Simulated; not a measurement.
# Puckered GeSe bilayer (AB) in a perpendicular field

Aim: how the puckered GeSe bilayer (AB) screens a field along its normal, and what the field does to its bands. A positive field points along +c.

Program: an electronic-structure code. Level of theory: plane-wave DFT, PBE-D3(BJ), built-in PAW. Results are calculated unless marked as measured.

## 1. Starting point

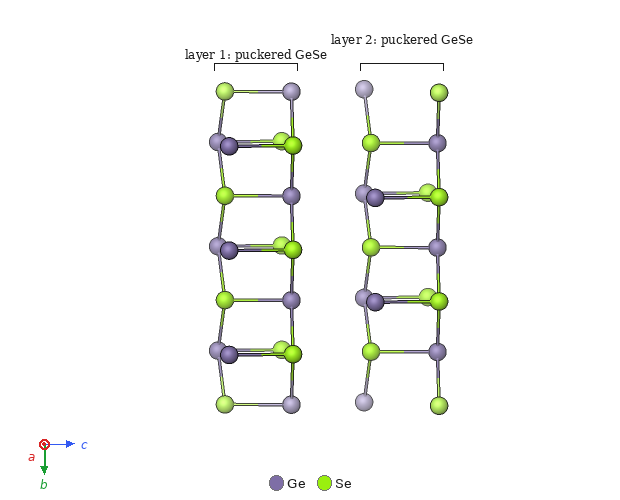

The cell as given, from the side, with the c axis across the page (germanium purple, selenium green). 1×2×1 cells are drawn. Some periodic images of atoms are drawn too.

The cell holds 8 atoms: 4 Ge and 4 Se. Its edges and angles: a = 4.260 Å, b = 3.980 Å, c = 47.392 Å, α = 90.0°, β = 90.0°, γ = 90.0°. Regions: layer 1: puckered GeSe, 4 atoms (2 Ge and 2 Se); layer 2: puckered GeSe, 4 atoms (2 Ge and 2 Se). Vacuum lies along c.

## 2. Relaxation

The starting cell is a guess, so the in-plane lattice and the atoms are relaxed first, with the slab cut off from its images along the normal.

Contents of input.yaml:

```yaml
crystal:
  lattice:
    - [4.26, 0.0, 0.0]
    - [0.0, 3.98, 0.0]
    - [0.0, 0.0, 47.3920000006]
  atoms:
    - { symbol: Ge, position: [0.06, 0.0, 0.4135719109] }
    - { symbol: Se, position: [0.44, 0.5, 0.4156819716] }
    - { symbol: Se, position: [0.94, 0.0, 0.4662390277] }
    - { symbol: Ge, position: [0.56, 0.5, 0.4683490885] }
    - { symbol: Ge, position: [0.06, 0.5, 0.5316509115] }
    - { symbol: Se, position: [0.44, 0.0, 0.5337609723] }
    - { symbol: Se, position: [0.94, 0.5, 0.5843180284] }
    - { symbol: Ge, position: [0.56, 0.0, 0.5864280891] }
  periodic: [true, true, false]
kpoints:
  mp_grid: { grid: [8, 8, 1] }
hamiltonian:
  xc: pbe
  dispersion: d3bj
scf:
  occupations: { method: fermi_dirac, width: 0.05 }
  convergence: { dr2_threshold: 1.0e-09 }
relax:
  f_tol: 0.004
  max_steps: 90
  cell: {}
output:
  write_potential: true
  write_density: true
  volumetric_format: npy
```

The run is started by

```bash
> dft run input.yaml --threads 4 --pin off --max-ram 8192MiB --backend cpu --events-out ev --progress --plain --runs-dir out
```

Numbers of over 12 decimals in the logs are rounded to 6 here.

The program printed:

```text
Warning: relax.cell: scf.convergence.dr2_threshold = 1e-9 eV is looser than the 2.41729187573e-10 eV advised for a relaxation that steers and ends on the stress (1e-10 eV for each atom of the cell: 8, times the square of relax.cell.stress_2d_tol = 0.05 N/m over 18.2 Å (the atoms' height at the walk's start and 5 Å past either face), 2.748e-2 GPa, over a crystal's default 0.05). What an SCF threshold leaves in a stress goes as its square root, and in the free energy as the threshold itself, and one threshold admits the most on a small cell: [figures from the program's tests cut] Set scf.convergence.dr2_threshold to 2.41729187573e-10 eV or tighter. [rest of the remark cut]
Engine: dft, aarch64-unknown-linux-gnu
Pseudopotentials: kind: paw
Pseudopotential: Ge, paw, valence charge 14, recommended cutoff 420 eV (normal), Ge.paw
Pseudopotential: Se, paw, valence charge 16, recommended cutoff 420 eV (normal), Se.paw
Functional definition: PBE
  parameter kappa = 0.804
  parameter beta = 0.066725
  exchange = pbe_x(kappa = kappa, mu = beta*pi^2/3)
  correlation = pbe_c(beta = beta)
Crystal: 8 atoms, lattice volume = 803.522 Å³
Basis set: ecut = 420 eV, 15757 PW (Γ), exchange–correlation on 60×54×640 points (8 copies of the dense FFT grid, shifted against one another)
Bands: 72, of which v1, the nominal top of the filled ones, is band 60 counted from 1 (59 counted from 0)
Symmetry: 4 space group operations
Space group: Pmc21 (ITA 26), of the structure as read, at distance tolerance 9.3e-5 Å
k-points: 25 of 64 (time reversal used)
Non-local potential: Ge, projectors of the file, l = 0: 2, l = 1: 2, l = 2: 3, l = 3: 1
Non-local potential: Se, projectors of the file, l = 0: 2, l = 1: 2, l = 2: 3, l = 3: 1
PAW form: soft (Blöchl's): semilocal exchange-correlation on the pseudo side does not see the compensation charge
PAW one-centre angular grid: Ge, 590 points (default); XC on 64 Gauss nodes
PAW one-centre angular grid: Se, 590 points (default); XC on 64 Gauss nodes
Initial density: superposition of atomic densities (neutral atoms: chi_scale 0, normalization atom), corrected by the library's trained network
Initial wavefunctions: pseudopotential atomic-orbital guess
Functional: x = pbe(κ = 0.804, μ = 0.219515), c = pbe(β = 0.066725)
SCF iter   1: F=—  HF=-39060.154143 eV  |F-HF|=—  |Δ(HF+E_count)|=         —  Δρ=9.93e-4  dr2=3.06e-2  ethr=1.77e-3  ⟨swp⟩=10.1  Hψ=8078  notcnv=0  defer=20
preconditioner: auto → Resta (q_TF=auto, 1.987 Å⁻¹)  ε∞=1.8  [insulator: Δε(μ)=1.312 eV  Ē_g=9.125 eV  σ=0.050 eV  W_gap=1.00  n_scr=108 (ndim 8)  ℏωp=8.3 eV  f_vac=0.746  D(μ)=0.00/eV (n_scr^D=0)  ε∞_Penn≈1.8  vacuum switching on, ρ_ref=6.0e-3 e/Å³]
SCF iter   2: F=—  HF=-39060.148513 eV  |F-HF|=—  |Δ(HF+E_count)|=   5.63e-3  Δρ=7.24e-4  dr2=4.64e-2  ethr=2.55e-5  ⟨swp⟩=3.8  Hψ=4122  notcnv=0  defer=99
SCF iter   3: F=—  HF=-39060.144162 eV  |F-HF|=—  |Δ(HF+E_count)|=   4.35e-3  Δρ=3.81e-4  dr2=4.96e-3  ethr=2.55e-5  ⟨swp⟩=2.2  Hψ=2130  notcnv=0  defer=99
SCF iter   4: F=—  HF=-39060.144097 eV  |F-HF|=—  |Δ(HF+E_count)|=   6.55e-5  Δρ=1.40e-4  dr2=3.17e-4  ethr=4.13e-6  ⟨swp⟩=2.4  Hψ=1963  notcnv=0  defer=99
SCF iter   5: F=—  HF=-39060.144204 eV  |F-HF|=—  |Δ(HF+E_count)|=   1.07e-4  Δρ=3.35e-5  dr2=1.54e-5  ethr=2.64e-7  ⟨swp⟩=3.0  Hψ=2520  notcnv=0  defer=99
SCF iter   6: F=—  HF=-39060.144197 eV  |F-HF|=—  |Δ(HF+E_count)|=   6.87e-6  Δρ=1.26e-5  dr2=1.13e-6  ethr=1.29e-8  ⟨swp⟩=3.4  Hψ=3207  notcnv=0  defer=99
SCF iter   7: F=—  HF=-39060.144266 eV  |F-HF|=—  |Δ(HF+E_count)|=   6.90e-5  Δρ=3.80e-6  dr2=1.59e-7  ethr=9.38e-10  ⟨swp⟩=3.0  Hψ=3387  notcnv=0  defer=99
SCF iter   8: F=—  HF=-39060.144266 eV  |F-HF|=—  |Δ(HF+E_count)|=   1.58e-7  Δρ=9.10e-7  dr2=6.38e-9  ethr=1.33e-10  ⟨swp⟩=3.0  Hψ=3340  notcnv=0  defer=99
SCF iter   9: F=-39060.144266 eV  HF=-39060.144266 eV  |F-HF|=9.80e-9  |Δ(HF+E_count)|=   1.47e-8  Δρ=3.31e-7  dr2=6.05e-10  ethr=1.00e-12  ⟨swp⟩=11.1  Hψ=11880  notcnv=0
SCF 1 converged in 9 iterations: F = -39060.144266 eV  dr2 = 6.05e-10
  greatest PAW one-centre occupation: 1.000 electrons in one spin orbital (limit 2), on the Se atom at site 2 (counted from 0), in its partial waves of l = 2
relax step   1: F+E_penalty+E_count = -39060.14426608 eV  Δ(F+E_penalty+E_count) = +0.000e0 eV  max|allowed force component| = 5.011e-1 eV/Å  Δτ_max = 0.0000 Å  P = +1.798 N/m  Ω = 803.522 Å³  fix = [c, alpha, beta]  reactions: c +0.000 N/m  (9 SCF iters, accepted)
Crystal: 8 atoms, lattice volume = 793.236 Å³
Basis set: ecut = 420 eV, 15569 PW (Γ), exchange–correlation on 60×54×640 points (8 copies of the dense FFT grid, shifted against one another)
Initial density: handed on by an earlier stage of this run
Initial wavefunctions: those handed on with the density
iter 1 solved again at ethr=1.07e-4 eV; its pass at ethr=3.10e-3 eV (dr2=1.29e-1 eV) is discarded
SCF iter   1: F=—  HF=-39060.184322 eV  |F-HF|=—  |Δ(HF+E_count)|=         —  Δρ=4.48e-3  dr2=1.29e-1  ethr=1.07e-4  ⟨swp⟩=3.5  Hψ=9669  notcnv=0
preconditioner: auto → Resta (q_TF=auto, 1.992 Å⁻¹)  ε∞=1.8  [insulator: Δε(μ)=1.036 eV  Ē_g=9.082 eV  σ=0.050 eV  W_gap=1.00  n_scr=106 (ndim 8)  ℏωp=8.3 eV  f_vac=0.753  D(μ)=0.00/eV (n_scr^D=0)  ε∞_Penn≈1.8  vacuum switching on, ρ_ref=6.0e-3 e/Å³]
SCF iter   2: F=—  HF=-39060.168823 eV  |F-HF|=—  |Δ(HF+E_count)|=   1.55e-2  Δρ=2.22e-3  dr2=3.02e-2  ethr=1.07e-4  ⟨swp⟩=3.2  Hψ=2606  notcnv=0
SCF iter   3: F=—  HF=-39060.175312 eV  |F-HF|=—  |Δ(HF+E_count)|=   6.49e-3  Δρ=1.20e-3  dr2=7.05e-2  ethr=2.52e-5  ⟨swp⟩=4.7  Hψ=4412  notcnv=0  recentre
SCF iter   4: F=—  HF=-39060.169045 eV  |F-HF|=—  |Δ(HF+E_count)|=   6.27e-3  Δρ=3.53e-4  dr2=5.99e-3  ethr=2.52e-5  ⟨swp⟩=3.0  Hψ=2472  notcnv=0  defer=33
SCF iter   5: F=—  HF=-39060.168533 eV  |F-HF|=—  |Δ(HF+E_count)|=   5.12e-4  Δρ=1.35e-4  dr2=1.06e-4  ethr=4.99e-6  ⟨swp⟩=2.7  Hψ=2353  notcnv=0  defer=37
SCF iter   6: F=—  HF=-39060.168564 eV  |F-HF|=—  |Δ(HF+E_count)|=   3.13e-5  Δρ=3.55e-5  dr2=8.54e-6  ethr=8.87e-8  ⟨swp⟩=3.1  Hψ=3083  notcnv=0  defer=37
SCF iter   7: F=—  HF=-39060.168647 eV  |F-HF|=—  |Δ(HF+E_count)|=   8.26e-5  Δρ=8.44e-6  dr2=5.04e-7  ethr=7.12e-9  ⟨swp⟩=3.0  Hψ=3376  notcnv=0  defer=37
SCF iter   8: F=—  HF=-39060.168647 eV  |F-HF|=—  |Δ(HF+E_count)|=   3.29e-7  Δρ=2.67e-6  dr2=5.86e-8  ethr=4.20e-10  ⟨swp⟩=3.0  Hψ=3194  notcnv=0  defer=37
SCF iter   9: F=—  HF=-39060.168647 eV  |F-HF|=—  |Δ(HF+E_count)|=   9.72e-8  Δρ=7.91e-7  dr2=4.39e-9  ethr=4.88e-11  ⟨swp⟩=3.2  Hψ=3176  notcnv=0  defer=37
[...]
relax step   8: F+E_penalty+E_count = -39060.26597241 eV  Δ(F+E_penalty+E_count) = -6.339e-5 eV  max|allowed force component| = 9.214e-4 eV/Å  Δτ_max = 0.0024 Å  P = +0.006 N/m  Ω = 803.742 Å³  energy of the carried Pulay correction = -6.061e-6 eV  fix = [c, alpha, beta]  reactions: c +0.000 N/m  (6 SCF iters, accepted)
Initial wavefunctions: pseudopotential atomic-orbital guess (no wavefunctions were taken with the density)
iter 1 solved again at ethr=2.74e-7 eV; its pass at ethr=3.10e-3 eV (dr2=3.29e-4 eV) is discarded
SCF iter   1: F=—  HF=-39060.248004 eV  |F-HF|=—  |Δ(HF+E_count)|=         —  Δρ=2.24e-4  dr2=9.27e-6  ethr=2.74e-7  ⟨swp⟩=5.4  Hψ=13957  notcnv=0
preconditioner: auto → Resta (q_TF=auto, 1.987 Å⁻¹)  ε∞=1.8  [insulator: Δε(μ)=1.151 eV  Ē_g=8.991 eV  σ=0.050 eV  W_gap=1.00  n_scr=104 (ndim 8)  ℏωp=8.3 eV  f_vac=0.748  D(μ)=0.00/eV (n_scr^D=0)  ε∞_Penn≈1.8  vacuum switching on, ρ_ref=5.9e-3 e/Å³]
SCF iter   2: F=—  HF=-39060.259611 eV  |F-HF|=—  |Δ(HF+E_count)|=   1.16e-2  Δρ=1.13e-4  dr2=3.35e-6  ethr=7.72e-9  ⟨swp⟩=4.1  Hψ=3801  notcnv=0  defer=1
SCF iter   3: F=—  HF=-39060.264929 eV  |F-HF|=—  |Δ(HF+E_count)|=   5.32e-3  Δρ=3.48e-5  dr2=8.24e-6  ethr=2.79e-9  ⟨swp⟩=3.2  Hψ=2668  notcnv=0  defer=5  recentre
SCF iter   4: F=—  HF=-39060.265898 eV  |F-HF|=—  |Δ(HF+E_count)|=   9.70e-4  Δρ=6.46e-6  dr2=1.48e-7  ethr=2.79e-9  ⟨swp⟩=2.6  Hψ=2321  notcnv=0  defer=7
SCF iter   5: F=—  HF=-39060.265985 eV  |F-HF|=—  |Δ(HF+E_count)|=   8.63e-5  Δρ=9.34e-7  dr2=5.92e-9  ethr=1.23e-10  ⟨swp⟩=3.1  Hψ=2557  notcnv=0  defer=7
iter 6 met the thresholds in force, and the SCF goes on: an eigenvalue changes by 11.45 meV, over its tolerance of 1.05 meV (output.eigenvalues, Limitations)
SCF iter   6: F=-39060.265989 eV  HF=-39060.265989 eV  |F-HF|=1.58e-7  |Δ(HF+E_count)|=   4.00e-6  Δρ=2.83e-7  dr2=6.10e-10  ethr=1.00e-12  ⟨swp⟩=18.2  Hψ=13704  notcnv=0
iter 7 met the thresholds in force, and the SCF goes on: an eigenvalue changes by 2.01 meV, over its tolerance of 1.03 meV (output.eigenvalues, Limitations)
SCF iter   7: F=-39060.265989 eV  HF=-39060.265989 eV  |F-HF|=4.50e-9  |Δ(HF+E_count)|=   1.54e-7  Δρ=8.38e-8  dr2=8.91e-11  ethr=1.00e-12  ⟨swp⟩=7.2  Hψ=9975  notcnv=0
Mixer restart at iter 7: flushing history
SCF iter   8: F=-39060.265989 eV  HF=-39060.265989 eV  |F-HF|=6.04e-10  |Δ(HF+E_count)|=   4.84e-9  Δρ=1.08e-7  dr2=2.77e-10  ethr=1.00e-12  ⟨swp⟩=6.6  Hψ=10052  notcnv=0
WARN: dispersion: an atom stands within reach of a switch of its C6 between two reference coordination numbers of its element: through that C6 alone, e_disp changes by 0.025 eV or more while the distances to its neighbours run over a stretch of 0.05 Å that contains this geometry (sites counted from 0 in the run's list of atoms or, in a supercell that it derives, in that cell's: here a list of 8) — site 3 (Ge): coordination number 3.248 (about 3.02 to 3.47 with every neighbour 0.05 Å farther or nearer), switch near 3.408 between the references 2.919 (weight 0.78) and 3.897 (weight 0.22), e_disp changing by some 0.03 eV; [rest of the remark cut]
SCF 9 converged in 8 iterations: F = -39060.265989 eV  dr2 = 2.77e-10
relax step   9: F+E_penalty+E_count = -39060.26598881 eV  Δ(F+E_penalty+E_count) = -1.640e-5 eV  max|allowed force component| = 9.209e-4 eV/Å  Δτ_max = 0.0000 Å  P = +0.006 N/m  Ω = 803.742 Å³  fix = [c, alpha, beta]  reactions: c +0.000 N/m  stress off target by 8.05e-3 N/m on what of the cell is left free  SCF on the basis re-selected at this cell (its energy is not comparable with the rows above)  (8 SCF iters)
basis re-selected at this cell: Δ(F+E_penalty+E_count) = -1.640e-5 eV, ΔP = -0.000 N/m vs the last step (what re-selecting the basis moved, of the pressure what is left beyond the Pulay correction that the steps carried, after the strain that the cell walked since its last selection, with what the two solves' SCF thresholds leave and, on support functions, any second-order correction that the steps lacked; it is no m [...]
dispersion: the relaxed geometry stands within reach of a switch of an atom's C6, across which e_disp changes (each atom's share, over what another start of this relaxation can change, by strains that relax.cell.fix and crystal.periodic leave, which move a neighbour at the mean distance by 0.05 Å at the most, and each atom moved with its periodic images by 0.025 Å at the most, and none along a coordinate that relax.c [...]
SCF converged after 8 iterations
an eigenvalue changed by more than its tolerance at an iteration that met the thresholds in force, so the SCF went on 2 times, its first undamped step at iteration 7: the last check found none over its tolerance
Free energy (F): -39060.265989 eV
Harris-Foulkes:  -39060.265989 eV  (|F-HF|=6.04e-10)
Internal energy: -39060.265987 eV  (E = F + TS)
E sigma→0 (E₀):  -39060.265988 eV
Entropy (-TS):   -0.000001 eV (-0.000 meV/atom)
Fermi energy:    -4.051627 eV
--- Per-component energies (eV) ---
  E_band       = -3657.174925
  E_kinetic    = 909.081264
  E_local      = -657445.991703  (includes V_loc(G=0)·N_el)
  E_nonlocal   = -726.478275
  E_hartree    = 327295.932095
  E_xc         = -716.823209
  E_vxc        = -646.965768  (∫ρ·V_xc dr)
  E_paw        = -15704.408720  (= ΣΔE_a)
  E_vpaw       = -338.685276  (= ΣTr[D̂ρ^β])
  E_aug_tail   = -0.001209  (compensation charges beyond the density's cutoff)
  E_ewald      = 307330.771591
  E_disp       = -2.347822  (pairwise vdW)
  E_smearing   = -0.000001  (= −TS)
  E_closure    = 0.000000  (closes the sum)
  Σ components = -39060.265989   (vs F -39060.265989, Δ=0.00e0)
--- Forces (eV/Å), atoms counted from 1 ---
  atom   1  Ge    -0.00031615    -0.00000000    -0.00087737
  atom   2  Se     0.00072912     0.00000000     0.00013435
  atom   3  Se     0.00050797     0.00000000     0.00030481
  atom   4  Ge    -0.00092094    -0.00000000     0.00037751
  atom   5  Ge    -0.00092094    -0.00000000    -0.00037751
  atom   6  Se     0.00050797     0.00000000    -0.00030481
  atom   7  Se     0.00072912     0.00000000    -0.00013435
  atom   8  Ge    -0.00031615    -0.00000000     0.00087737
  max |Σ_I F_I| component: 1.02e-8 eV/Å
--- 2D stress c σ (N/m, compression-positive) ---
        0.008050      -0.000000       0.000000
       -0.000000       0.003070       0.000000
        0.000000       0.000000       0.000000
  P = ½ c Tr σ = 0.0056 N/m
--- Band table (eV; the first three rows and the last of 25) ---
  k-point 0: bands = [... 56 lower, -6.4137, -6.2323, -5.2105, -5.1198, -3.3822, -2.0672, -1.8745, -1.8301, ... 8 higher]
  k-point 1: bands = [... 56 lower, -6.1351, -6.0624, -5.2066, -5.1432, -3.3698, -1.9883, -1.6605, -1.4253, ... 8 higher]
  k-point 2: bands = [... 56 lower, -5.8108, -5.7223, -5.3344, -5.2867, -3.2317, -2.7721, -2.5588, -2.0028, ... 8 higher]
  k-point 24: bands = [... 56 lower, -6.3198, -6.3198, -6.3095, -6.3095, -1.6252, -1.6252, -1.4650, -1.4650, ... 8 higher]
  the weakly bound empty levels are not read free of the cell's end (no_gap_told)
--- Relaxed structure (8 steps of the walk, 8 accepted, 1 SCFs on fresh bases) ---
  F+E_penalty+E_count = -39060.26598881 eV   max|allowed force component| = 9.209e-4 eV/Å   (the final SCF, on the basis selected at the relaxed cell)
  cell:  # Å, volume = 803.7421 Å³
    - [4.315874, 0.0, 0.0]
    - [0.0, 3.929551, 0.0]
    - [0.0, 0.0, 47.3920000006]
  atoms:
    - { symbol: Ge, position: [0.045945, 0, 0.414846] }
    - { symbol: Se, position: [0.452434, 0.500000, 0.415204] }
    - { symbol: Se, position: [0.953618, 0, 0.467677] }
    - { symbol: Ge, position: [0.548002, 0.500000, 0.468514] }
    - { symbol: Ge, position: [0.048002, 0.500000, 0.531486] }
    - { symbol: Se, position: [0.453618, 0, 0.532323] }
    - { symbol: Se, position: [0.952434, 0.500000, 0.584796] }
    - { symbol: Ge, position: [0.545945, 0, 0.585154] }
```

It took 6.7 min on 4 threads of Arm Neoverse V1, shared host; peak memory 2 GiB.

Relaxation path:

| step | energy less that of the first step (eV) | largest force component (eV/Å) | volume (Å³) |
| --- | --- | --- | --- |
| 1 | 0.0000 | 0.5011 | 803.52 |
| 2 | -0.0244 | 0.3594 | 793.24 |
| 3 | -0.1100 | 0.1094 | 797.12 |
| 4 | -0.1129 | 0.0965 | 798.62 |
| 5 | -0.1208 | 0.0367 | 803.40 |
| 6 | -0.1215 | 0.0138 | 804.62 |
| 7 | -0.1216 | 0.0114 | 802.93 |
| 8 | -0.1217 | 0.0009 | 803.74 |
| 9* | -0.1217 | 0.0009 | 803.74 |

Relaxation steps marked * repeat the geometry before them on a plane-wave basis chosen anew for their cell, so energy and pressure can jump there.

Forces are held to the 4 operations that the run works with; a distortion that breaks them can't arise in this run.

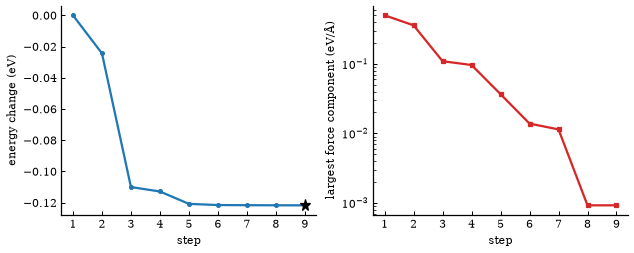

Energy and largest force along the relaxation. Stars mark steps on a basis chosen anew.

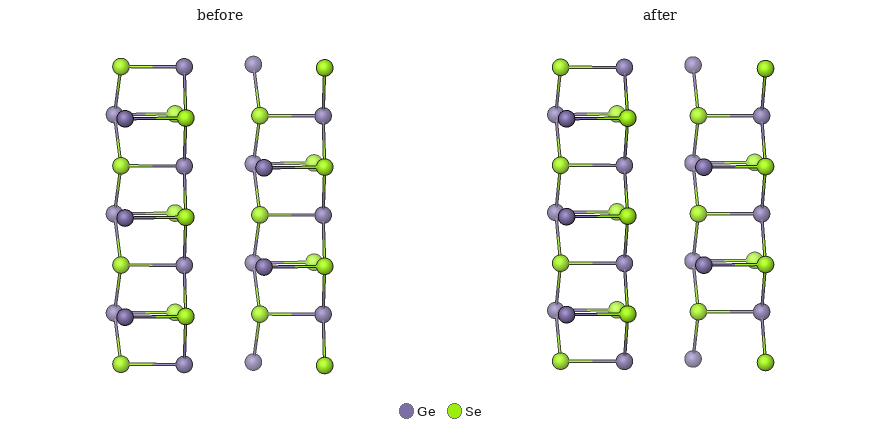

Before and after, at one scale.

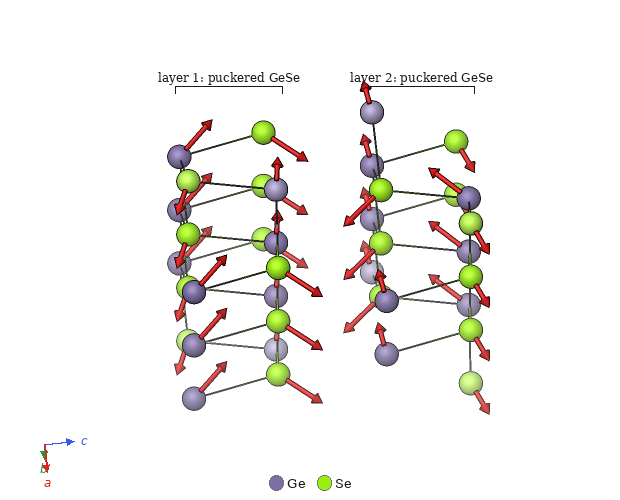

Displacements in the relaxation, exaggerated, measured against the changing cell; the longest in the cell stands for 0.09 Å. 1×2×1 cells are drawn. Some periodic images of atoms are drawn too.

| cell as run | before | after | change |
| --- | --- | --- | --- |
| a (Å) | 4.260 | 4.316 | +1.3 % |
| b (Å) | 3.980 | 3.930 | -1.3 % |

The atoms that moved most (Å, along periodic axes as changes of fractional coordinates times the final cell, across vacuum about the mean position):

| atom | dx | dy | dz | length |
| --- | --- | --- | --- | --- |
| Se3 | 0.059 | 0.000 | 0.068 | 0.090 |
| Se6 | 0.059 | 0.000 | -0.068 | 0.090 |
| Ge1 | -0.061 | 0.000 | 0.060 | 0.086 |
| Ge8 | -0.061 | 0.000 | -0.060 | 0.086 |
| Se2 | 0.054 | 0.000 | -0.023 | 0.058 |
| Se7 | 0.054 | 0.000 | 0.023 | 0.058 |
| Ge5 | -0.052 | 0.000 | -0.008 | 0.052 |
| Ge4 | -0.052 | 0.000 | 0.008 | 0.052 |

The lattice constant a goes from 4.260 to 4.316 Å.

[end of part 1 of 3]

[Logs are printed without paths, hosts, clocks, repeated set-up lines and the standing remarks that a program may print on its own settings, such as how far it seeks lower states.]

[Hosts, paths, dates, database ids (printed as entryN), source tags and the programs' standing remarks are cut or masked in the printed files.]

[Maps of the electrostatic potential energy from the program leave out the sawtooth potential of an applied field or a dipole correction, so their vacuum need not be flat; planar profiles and work functions include it.]
